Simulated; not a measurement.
Run report: Yb₃Se₃S, geometry relaxation (part 1 of 2)

Yb₃Se₃S (slab, 7 atoms in the cell), computed with DFT, PBE, plane waves, PAW, no spin polarisation.

The input holds or restrains some coordinates. Forces given for the steps count only the free coordinates. Figures and captions count atoms from 1; the log counts them from 0 in places.

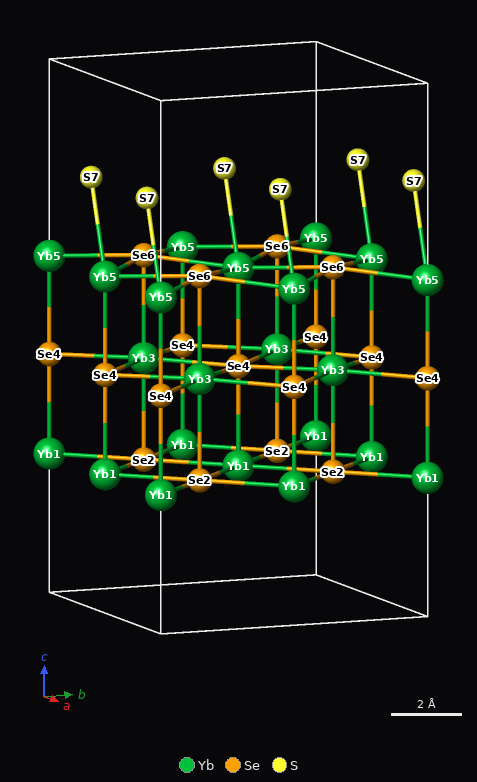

The input geometry (ball-and-stick view of the 2 × 2 repeat of the cell, with the vacuum cut short, seen slightly off an axis; atoms are numbered from 1 in the order of the input). An atom can appear more than once, as a periodic image.

Results in brief:

| quantity | value |
| --- | --- |
| outcome | converged under the restraints of the input |
| electrons treated | 126 |
| free energy | −58703.5407 eV |
| Fermi energy | 1.647 eV |
| gap on the k-point mesh | none (metallic) |
| final volume | 426.19 Å³ |
| largest force (length of the vector) at the end, held atoms and coordinates included | 1.111 eV/Å |
| hardware | 4 threads of Arm Neoverse V2, 24 GiB of memory available, shared host |
| wall time | 3.1 min (CPU time 12 min) |
| peak memory | 1.3 GiB |

Remarks:

Settings chosen away from the usual ones: kpoints.mp_grid.grid set to [9, 9, 1] (from [7, 7, 1]); scf.occupations.method set to fermi_dirac (from gaussian); scf.occupations.width set to 0.05 (from 0.1).

Input file:
```yaml
crystal:
  lattice:
    - [4.1408172701, 0.0, 0.0]
    - [0.0, 4.1408172701, 0.0]
    - [0.0, 0.0, 24.8559999426]
  atoms:
    - { symbol: Yb, position: [0.0, 0.0, 0.3419697465] }
    - { symbol: Se, position: [0.5, 0.5, 0.3419697465] }
    - { symbol: Yb, position: [0.5, 0.5, 0.460426062] }
    - { symbol: Se, position: [0.0, 0.0, 0.4580922765] }
    - { symbol: Yb, position: [0.0, 0.0, 0.5727450502] }
    - { symbol: Se, position: [0.5, 0.5, 0.580533355] }
    - { symbol: S, position: [0.75, 1.0, 0.6827219616] }
basis:
  ecutwfc: 420
kpoints:
  mp_grid: { grid: [9, 9, 1] }
hamiltonian:
  xc: pbe
scf:
  occupations: { method: fermi_dirac, width: 0.05 }
output:
  forces: true
  eigenvalues: true
relax:
  adjacent_minimum: "off"
  f_tol: 0.02
  max_steps: 25
  constraints: [{ sites: [0, 1, 2, 3, 4, 5] }, { site: 6, fix: xy }]
efield:
  axis: 3
  dipole_correction: true
  ramp_width: 0.04
```

Run as:
```bash
dft run input.yaml --threads 4 --pin off --max-ram 10240MiB --backend cpu --events-out ev --progress --plain --runs-dir out
```

What the program printed:
```
Engine: dft, aarch64-unknown-linux-gnu
Pseudopotentials: kind: paw
Pseudopotential: Yb, paw, valence charge 24, recommended cutoff 420 eV (normal), Yb.paw
Pseudopotential: Se, paw, valence charge 16, recommended cutoff 420 eV (normal), Se.paw
Pseudopotential: S, paw, valence charge 6, recommended cutoff 420 eV (normal), S.paw
Functional definition: PBE
  parameter kappa = 0.804
  parameter beta = 0.06672455060314922
  exchange = pbe_x(kappa = kappa, mu = beta*pi^2/3)
  correlation = pbe_c(beta = beta)
Crystal: 7 atoms, lattice volume = 426.190 Å³
Basis set: ecut = 420 eV, 8275 PW (Γ), exchange–correlation on 60×60×360 points (8 copies of the dense FFT grid, shifted against one another)
Bands: 76, of which v1, the nominal top of the filled ones, is band 63 counted from 1 (62 counted from 0)
Symmetry: 2 space group operations
Space group: Pm (ITA 6), of the structure as read, at distance tolerance 7.5e-5 Å
k-points: 25 of 81 (time reversal used)
Non-local potential: Yb, projectors of the file, l = 0: 3, l = 1: 2, l = 2: 2, l = 3: 3
Non-local potential: Se, projectors of the file, l = 0: 2, l = 1: 2, l = 2: 3, l = 3: 1
Non-local potential: S, projectors of the file, l = 0: 2, l = 1: 2, l = 2: 2
PAW form: soft (Blöchl's): semilocal exchange-correlation on the pseudo side does not see the compensation charge
PAW one-centre angular grid: Yb, 590 points (default); XC on 64 Gauss nodes
PAW one-centre angular grid: Se, 590 points (default); XC on 64 Gauss nodes
PAW one-centre angular grid: S, 110 points (default); XC on 64 Gauss nodes
Initial density: superposition of atomic densities (neutral atoms: chi_scale 0, normalization atom), corrected by the library's trained network
Initial wavefunctions: pseudopotential atomic-orbital guess
Functional: x = pbe(κ = 0.804, μ = 0.2195149727645171), c = pbe(β = 0.06672455060314922)
SCF iter   1: F=—  HF=-58703.278840 eV  |F-HF|=—  |Δ(HF+E_count)|=         —  Δρ=1.14e-2  dr2=9.44e-1  ethr=1.77e-3  p=-0.400 e·Å  D=-1.70e-1 V/Å  ΔV_dip=4.22 eV  dr2_dipole=1.57e-2  V_vac-E_F(+/−)=7.03/2.80 eV  ⟨swp⟩=6.6  Hψ=7406  notcnv=0  defer=45
efield: sawtooth ramp at fractional position 0.9923 (placed from the atoms, in the widest stretch of the axis that holds none; the zero of the levels goes with the place), width 0.0400; the density the first Hamiltonian is built on has a dipole p = -0.400 e·Å; the dipole correction subtracts the counter field D = -1.70e-1 V/Å, which shifts the + side's vacuum level by +4.22 eV against the − side's; the planar-averaged density in the ramp window peaks in size at 1.2e-5 e/Å³
preconditioner: auto → LDOS  [metal: Δε(μ)=0.017 eV  Ē_g=9.907 eV  σ=0.050 eV  W_gap=0.08  n_scr=88 (ndim 8)  ℏωp=17.1 eV  f_vac=0.554  D(μ)=11.12/eV (n_scr^D=80)  β→1.0]
SCF iter   2: F=—  HF=-58703.275899 eV  |F-HF|=—  |Δ(HF+E_count)|=   2.94e-3  Δρ=1.59e-2  dr2=1.50e0  ethr=7.49e-4  p=-0.442 e·Å  D=-1.88e-1 V/Å  ΔV_dip=4.67 eV  dr2_dipole=5.05e-2  V_vac-E_F(+/−)=7.04/2.37 eV  ⟨swp⟩=3.2  Hψ=2907  notcnv=0  defer=143
SCF iter   3: F=—  HF=-58703.241056 eV  |F-HF|=—  |Δ(HF+E_count)|=   3.48e-2  Δρ=2.73e-3  dr2=2.74e-2  ethr=7.49e-4  p=-0.438 e·Å  D=-1.86e-1 V/Å  ΔV_dip=4.62 eV  dr2_dipole=1.06e-4  V_vac-E_F(+/−)=7.08/2.46 eV  ⟨swp⟩=1.1  Hψ=1759  notcnv=0  defer=143
SCF iter   4: F=—  HF=-58703.244601 eV  |F-HF|=—  |Δ(HF+E_count)|=   3.55e-3  Δρ=5.99e-3  dr2=3.97e-1  ethr=2.17e-5  p=-0.434 e·Å  D=-1.84e-1 V/Å  ΔV_dip=4.58 eV  dr2_dipole=8.31e-2  V_vac-E_F(+/−)=7.12/2.54 eV  ⟨swp⟩=2.4  Hψ=3469  notcnv=0  defer=143
SCF iter   5: F=—  HF=-58703.242328 eV  |F-HF|=—  |Δ(HF+E_count)|=   2.27e-3  Δρ=4.94e-3  dr2=2.70e-1  ethr=2.17e-5  p=-0.436 e·Å  D=-1.85e-1 V/Å  ΔV_dip=4.60 eV  dr2_dipole=5.29e-2  V_vac-E_F(+/−)=7.12/2.52 eV  ⟨swp⟩=1.1  Hψ=2207  notcnv=0  defer=136
SCF iter   6: F=—  HF=-58703.241162 eV  |F-HF|=—  |Δ(HF+E_count)|=   1.17e-3  Δρ=3.26e-3  dr2=1.23e-1  ethr=2.17e-5  p=-0.439 e·Å  D=-1.86e-1 V/Å  ΔV_dip=4.63 eV  dr2_dipole=3.02e-2  V_vac-E_F(+/−)=7.12/2.49 eV  ⟨swp⟩=1.6  Hψ=1801  notcnv=0  defer=136
SCF iter   7: F=—  HF=-58703.239957 eV  |F-HF|=—  |Δ(HF+E_count)|=   1.21e-3  Δρ=3.03e-3  dr2=7.31e-2  ethr=2.17e-5  p=-0.437 e·Å  D=-1.86e-1 V/Å  ΔV_dip=4.62 eV  dr2_dipole=4.34e-3  V_vac-E_F(+/−)=7.11/2.50 eV  ⟨swp⟩=1.0  Hψ=1756  notcnv=0  defer=136
SCF iter   8: F=—  HF=-58703.237886 eV  |F-HF|=—  |Δ(HF+E_count)|=   2.07e-3  Δρ=1.39e-3  dr2=1.19e-2  ethr=2.17e-5  p=-0.443 e·Å  D=-1.88e-1 V/Å  ΔV_dip=4.67 eV  dr2_dipole=3.23e-5  V_vac-E_F(+/−)=7.13/2.46 eV  ⟨swp⟩=1.3  Hψ=1774  notcnv=0  defer=136
SCF iter   9: F=—  HF=-58703.237353 eV  |F-HF|=—  |Δ(HF+E_count)|=   5.33e-4  Δρ=1.35e-3  dr2=1.24e-2  ethr=9.41e-6  p=-0.442 e·Å  D=-1.88e-1 V/Å  ΔV_dip=4.67 eV  dr2_dipole=5.02e-4  V_vac-E_F(+/−)=7.12/2.46 eV  ⟨swp⟩=1.1  Hψ=1758  notcnv=0  defer=136
SCF iter  10: F=—  HF=-58703.237290 eV  |F-HF|=—  |Δ(HF+E_count)|=   6.29e-5  Δρ=7.78e-4  dr2=4.08e-3  ethr=9.41e-6  p=-0.442 e·Å  D=-1.88e-1 V/Å  ΔV_dip=4.66 eV  dr2_dipole=7.09e-5  V_vac-E_F(+/−)=7.12/2.46 eV  ⟨swp⟩=1.0  Hψ=1756  notcnv=0  defer=136
SCF iter  11: F=—  HF=-58703.237277 eV  |F-HF|=—  |Δ(HF+E_count)|=   1.29e-5  Δρ=2.74e-4  dr2=8.41e-4  ethr=3.24e-6  p=-0.441 e·Å  D=-1.87e-1 V/Å  ΔV_dip=4.65 eV  dr2_dipole=2.15e-4  V_vac-E_F(+/−)=7.12/2.46 eV  ⟨swp⟩=1.4  Hψ=1927  notcnv=0  defer=136
SCF iter  12: F=—  HF=-58703.237275 eV  |F-HF|=—  |Δ(HF+E_count)|=   2.37e-6  Δρ=1.99e-4  dr2=3.24e-4  ethr=6.67e-7  p=-0.441 e·Å  D=-1.87e-1 V/Å  ΔV_dip=4.65 eV  dr2_dipole=1.49e-5  V_vac-E_F(+/−)=7.12/2.47 eV  ⟨swp⟩=1.3  Hψ=1847  notcnv=0  defer=136
SCF iter  13: F=—  HF=-58703.237273 eV  |F-HF|=—  |Δ(HF+E_count)|=   2.12e-6  Δρ=9.25e-5  dr2=9.11e-5  ethr=2.57e-7  p=-0.441 e·Å  D=-1.87e-1 V/Å  ΔV_dip=4.65 eV  dr2_dipole=1.84e-5  V_vac-E_F(+/−)=7.12/2.47 eV  ⟨swp⟩=1.2  Hψ=1895  notcnv=0  defer=136
SCF iter  14: F=—  HF=-58703.237269 eV  |F-HF|=—  |Δ(HF+E_count)|=   3.19e-6  Δρ=1.02e-4  dr2=1.04e-4  ethr=7.23e-8  p=-0.441 e·Å  D=-1.87e-1 V/Å  ΔV_dip=4.65 eV  dr2_dipole=2.95e-5  V_vac-E_F(+/−)=7.12/2.47 eV  ⟨swp⟩=1.7  Hψ=2074  notcnv=0  defer=136
SCF iter  15: F=—  HF=-58703.237269 eV  |F-HF|=—  |Δ(HF+E_count)|=   2.84e-7  Δρ=8.17e-5  dr2=8.18e-5  ethr=7.23e-8  p=-0.441 e·Å  D=-1.87e-1 V/Å  ΔV_dip=4.65 eV  dr2_dipole=2.80e-5  V_vac-E_F(+/−)=7.12/2.47 eV  ⟨swp⟩=1.0  Hψ=1763  notcnv=0  defer=136
SCF iter  16: F=—  HF=-58703.237269 eV  |F-HF|=—  |Δ(HF+E_count)|=   5.52e-7  Δρ=5.09e-5  dr2=3.02e-5  ethr=6.49e-8  p=-0.441 e·Å  D=-1.87e-1 V/Å  ΔV_dip=4.65 eV  dr2_dipole=6.90e-6  V_vac-E_F(+/−)=7.12/2.47 eV  ⟨swp⟩=1.0  Hψ=1756  notcnv=0  defer=136
iter 17 did not close the SCF: its close was put off until two iterations running show no level that it waits for move by more than its bar (scf_convergence_deferred on its scf_iter line)
SCF iter  17: F=-58703.237268 eV  HF=-58703.237268 eV  |F-HF|=2.85e-7  |Δ(HF+E_count)|=   5.21e-7  Δρ=2.00e-5  dr2=2.86e-6  ethr=7.94e-9  p=-0.441 e·Å  D=-1.87e-1 V/Å  ΔV_dip=4.65 eV  dr2_dipole=1.28e-7  V_vac-E_F(+/−)=7.12/2.47 eV  ⟨swp⟩=12.4  Hψ=8816  notcnv=0
SCF iter  18: F=-58703.237265 eV  HF=-58703.237269 eV  |F-HF|=4.06e-6  |Δ(HF+E_count)|=   1.16e-6  Δρ=2.19e-5  dr2=4.23e-6  ethr=2.27e-9  p=-0.441 e·Å  D=-1.87e-1 V/Å  ΔV_dip=4.65 eV  dr2_dipole=1.08e-6  V_vac-E_F(+/−)=7.12/2.47 eV  ⟨swp⟩=5.6  Hψ=7659  notcnv=0
SCF 1 converged in 18 iterations: F = -58703.237265 eV  dr2 = 4.23e-6
  greatest PAW one-centre occupation: 1.000 electrons in one spin orbital (limit 2), on the Se atom at site 5 (counted from 0), in its partial waves of l = 2
relax step   1: F+E_penalty+E_count = -58703.23726516 eV  Δ(F+E_penalty+E_count) = +0.000e0 eV  max|allowed force component| = 1.041e0 eV/Å  Δτ_max = 0.0000 Å  (18 SCF iters, dr2 threshold 1.00e-5 eV, accepted)
Initial density: handed on by an earlier stage of this run
Initial wavefunctions: those handed on with the density
iter 1 solved again at ethr=2.91e-4 eV; its pass at ethr=3.10e-3 eV (dr2=3.67e-1 eV) is discarded
SCF iter   1: F=—  HF=-58703.439312 eV  |F-HF|=—  |Δ(HF+E_count)|=         —  Δρ=7.10e-3  dr2=3.79e-1  ethr=2.91e-4  p=-0.441 e·Å  D=-1.87e-1 V/Å  ΔV_dip=4.65 eV  dr2_dipole=5.83e-2  V_vac-E_F(+/−)=7.13/2.48 eV  ⟨swp⟩=1.1  Hψ=5453  notcnv=0  defer=134
efield: sawtooth ramp at fractional position 0.9923 (handed on by an earlier solve), width 0.0400; the density the first Hamiltonian is built on has a dipole p = -0.441 e·Å; the dipole correction subtracts the counter field D = -1.87e-1 V/Å, which shifts the + side's vacuum level by +4.65 eV against the − side's; the planar-averaged density in the ramp window peaks in size at 8.4e-6 e/Å³
preconditioner: auto → LDOS  [metal: Δε(μ)=0.029 eV  Ē_g=9.841 eV  σ=0.050 eV  W_gap=0.14  n_scr=88 (ndim 8)  ℏωp=17.1 eV  f_vac=0.558  D(μ)=14.42/eV (n_scr^D=114)  β→1.0]
SCF iter   2: F=—  HF=-58703.438027 eV  |F-HF|=—  |Δ(HF+E_count)|=   1.28e-3  Δρ=8.73e-3  dr2=3.64e-1  ethr=2.91e-4  p=-0.434 e·Å  D=-1.84e-1 V/Å  ΔV_dip=4.58 eV  dr2_dipole=2.70e-3  V_vac-E_F(+/−)=7.07/2.49 eV  ⟨swp⟩=3.0  Hψ=2992  notcnv=0  defer=134
SCF iter   3: F=—  HF=-58703.440738 eV  |F-HF|=—  |Δ(HF+E_count)|=   2.71e-3  Δρ=1.62e-2  dr2=1.53e0  ethr=2.89e-4  p=-0.434 e·Å  D=-1.84e-1 V/Å  ΔV_dip=4.58 eV  dr2_dipole=3.48e-4  V_vac-E_F(+/−)=7.01/2.43 eV  ⟨swp⟩=2.2  Hψ=2900  notcnv=0  defer=133  recentre
SCF iter   4: F=—  HF=-58703.421910 eV  |F-HF|=—  |Δ(HF+E_count)|=   1.88e-2  Δρ=6.00e-3  dr2=2.20e-1  ethr=2.89e-4  p=-0.434 e·Å  D=-1.84e-1 V/Å  ΔV_dip=4.58 eV  dr2_dipole=7.95e-7  V_vac-E_F(+/−)=7.03/2.46 eV  ⟨swp⟩=1.5  Hψ=1835  notcnv=0  defer=130
SCF iter   5: F=—  HF=-58703.420922 eV  |F-HF|=—  |Δ(HF+E_count)|=   9.88e-4  Δρ=5.23e-3  dr2=1.70e-1  ethr=1.75e-4  p=-0.433 e·Å  D=-1.84e-1 V/Å  ΔV_dip=4.57 eV  dr2_dipole=1.40e-4  V_vac-E_F(+/−)=7.03/2.46 eV  ⟨swp⟩=1.0  Hψ=1769  notcnv=0  defer=130
SCF iter   6: F=—  HF=-58703.418304 eV  |F-HF|=—  |Δ(HF+E_count)|=   2.62e-3  Δρ=1.97e-3  dr2=2.81e-2  ethr=1.35e-4  p=-0.431 e·Å  D=-1.83e-1 V/Å  ΔV_dip=4.55 eV  dr2_dipole=1.98e-4  V_vac-E_F(+/−)=7.02/2.47 eV  ⟨swp⟩=1.1  Hψ=1772  notcnv=0  defer=130
SCF iter   7: F=—  HF=-58703.418281 eV  |F-HF|=—  |Δ(HF+E_count)|=   2.29e-5  Δρ=1.39e-3  dr2=1.36e-2  ethr=2.23e-5  p=-0.430 e·Å  D=-1.83e-1 V/Å  ΔV_dip=4.54 eV  dr2_dipole=3.38e-4  V_vac-E_F(+/−)=7.01/2.47 eV  ⟨swp⟩=1.3  Hψ=1784  notcnv=0  defer=130
SCF iter   8: F=—  HF=-58703.418021 eV  |F-HF|=—  |Δ(HF+E_count)|=   2.60e-4  Δρ=4.63e-4  dr2=1.15e-3  ethr=1.08e-5  p=-0.430 e·Å  D=-1.83e-1 V/Å  ΔV_dip=4.54 eV  dr2_dipole=1.12e-4  V_vac-E_F(+/−)=7.02/2.48 eV  ⟨swp⟩=1.0  Hψ=1773  notcnv=0  defer=130
SCF iter   9: F=—  HF=-58703.418020 eV  |F-HF|=—  |Δ(HF+E_count)|=   9.01e-7  Δρ=6.00e-4  dr2=2.18e-3  ethr=9.17e-7  p=-0.430 e·Å  D=-1.82e-1 V/Å  ΔV_dip=4.54 eV  dr2_dipole=1.86e-4  V_vac-E_F(+/−)=7.01/2.48 eV  ⟨swp⟩=1.3  Hψ=1791  notcnv=0  defer=130
SCF iter  10: F=—  HF=-58703.417998 eV  |F-HF|=—  |Δ(HF+E_count)|=   2.15e-5  Δρ=5.07e-4  dr2=1.44e-3  ethr=9.17e-7  p=-0.430 e·Å  D=-1.83e-1 V/Å  ΔV_dip=4.54 eV  dr2_dipole=7.17e-6  V_vac-E_F(+/−)=7.02/2.48 eV  ⟨swp⟩=1.0  Hψ=1771  notcnv=0  defer=130
SCF iter  11: F=—  HF=-58703.418003 eV  |F-HF|=—  |Δ(HF+E_count)|=   4.56e-6  Δρ=4.88e-4  dr2=1.30e-3  ethr=9.17e-7  p=-0.430 e·Å  D=-1.83e-1 V/Å  ΔV_dip=4.54 eV  dr2_dipole=3.01e-6  V_vac-E_F(+/−)=7.02/2.48 eV  ⟨swp⟩=1.0  Hψ=1769  notcnv=0  defer=130
SCF iter  12: F=—  HF=-58703.417971 eV  |F-HF|=—  |Δ(HF+E_count)|=   3.25e-5  Δρ=8.50e-5  dr2=7.28e-5  ethr=9.17e-7  p=-0.430 e·Å  D=-1.83e-1 V/Å  ΔV_dip=4.54 eV  dr2_dipole=2.08e-5  V_vac-E_F(+/−)=7.02/2.48 eV  ⟨swp⟩=1.0  Hψ=1769  notcnv=0  defer=130
SCF iter  13: F=-58703.417895 eV  HF=-58703.417973 eV  |F-HF|=7.76e-5  |Δ(HF+E_count)|=   2.20e-6  Δρ=8.32e-5  dr2=5.81e-5  ethr=5.38e-8  p=-0.430 e·Å  D=-1.83e-1 V/Å  ΔV_dip=4.54 eV  dr2_dipole=9.55e-6  V_vac-E_F(+/−)=7.02/2.48 eV  ⟨swp⟩=13.6  Hψ=8987  notcnv=0
SCF 2 converged in 13 iterations: F = -58703.417895 eV  dr2 = 5.81e-5
[... from here on the iterations of each SCF are left out, up to the last one ...]
relax step   2: F+E_penalty+E_count = -58703.41789519 eV  Δ(F+E_penalty+E_count) = -1.806e-1 eV  max|allowed force component| = 8.507e-1 eV/Å  Δτ_max = 0.1867 Å  (13 SCF iters, dr2 threshold 6.78e-5 eV, accepted)
efield: sawtooth ramp at fractional position 0.9923 (handed on by an earlier solve), width 0.0400; the density the first Hamiltonian is built on has a dipole p = -0.430 e·Å; the dipole correction subtracts the counter field D = -1.83e-1 V/Å, which shifts the + side's vacuum level by +4.54 eV against the − side's; the planar-averaged density in the ramp window peaks in size at 8.5e-6 e/Å³
preconditioner: auto → LDOS  [metal: Δε(μ)=0.016 eV  Ē_g=9.885 eV  σ=0.050 eV  W_gap=0.08  n_scr=88 (ndim 8)  ℏωp=17.1 eV  f_vac=0.564  D(μ)=13.80/eV (n_scr^D=114)  β→1.0]
SCF 3 converged in 11 iterations: F = -58703.534317 eV  dr2 = 4.26e-5
relax step   3: F+E_penalty+E_count = -58703.53431694 eV  Δ(F+E_penalty+E_count) = -1.164e-1 eV  max|allowed force component| = 2.516e-1 eV/Å  Δτ_max = 0.1950 Å  (11 SCF iters, dr2 threshold 4.52e-5 eV, accepted)
efield: sawtooth ramp at fractional position 0.9923 (handed on by an earlier solve), width 0.0400; the density the first Hamiltonian is built on has a dipole p = -0.416 e·Å; the dipole correction subtracts the counter field D = -1.77e-1 V/Å, which shifts the + side's vacuum level by +4.39 eV against the − side's; the planar-averaged density in the ramp window peaks in size at 8.5e-6 e/Å³
preconditioner: auto → LDOS  [metal: Δε(μ)=0.013 eV  Ē_g=9.907 eV  σ=0.050 eV  W_gap=0.06  n_scr=88 (ndim 8)  ℏωp=17.1 eV  f_vac=0.568  D(μ)=12.84/eV (n_scr^D=106)  β→1.0]
SCF 4 converged in 15 iterations: F = -58703.537663 eV  dr2 = 4.00e-6
relax step   4: F+E_penalty+E_count = -58703.53766284 eV  Δ(F+E_penalty+E_count) = -3.346e-3 eV  max|allowed force component| = 1.925e-1 eV/Å  Δτ_max = 0.0812 Å  (15 SCF iters, dr2 threshold 5.54e-6 eV, accepted)
efield: sawtooth ramp at fractional position 0.9923 (handed on by an earlier solve), width 0.0400; the density the first Hamiltonian is built on has a dipole p = -0.409 e·Å; the dipole correction subtracts the counter field D = -1.74e-1 V/Å, which shifts the + side's vacuum level by +4.32 eV against the − side's; the planar-averaged density in the ramp window peaks in size at 8.4e-6 e/Å³
preconditioner: auto → LDOS  [metal: Δε(μ)=0.015 eV  Ē_g=9.909 eV  σ=0.050 eV  W_gap=0.08  n_scr=88 (ndim 8)  ℏωp=17.1 eV  f_vac=0.567  D(μ)=12.53/eV (n_scr^D=98)  β→1.0]
SCF 5 converged in 15 iterations: F = -58703.540698 eV  dr2 = 1.42e-6
relax step   5: F+E_penalty+E_count = -58703.54069840 eV  Δ(F+E_penalty+E_count) = -3.036e-3 eV  max|allowed force component| = 4.997e-3 eV/Å  Δτ_max = 0.0313 Å  (15 SCF iters, dr2 threshold 3.24e-6 eV, accepted)
iter 1 solved again at ethr=1.21e-9 eV; its pass at ethr=3.10e-3 eV (dr2=1.52e-6 eV) is discarded
```
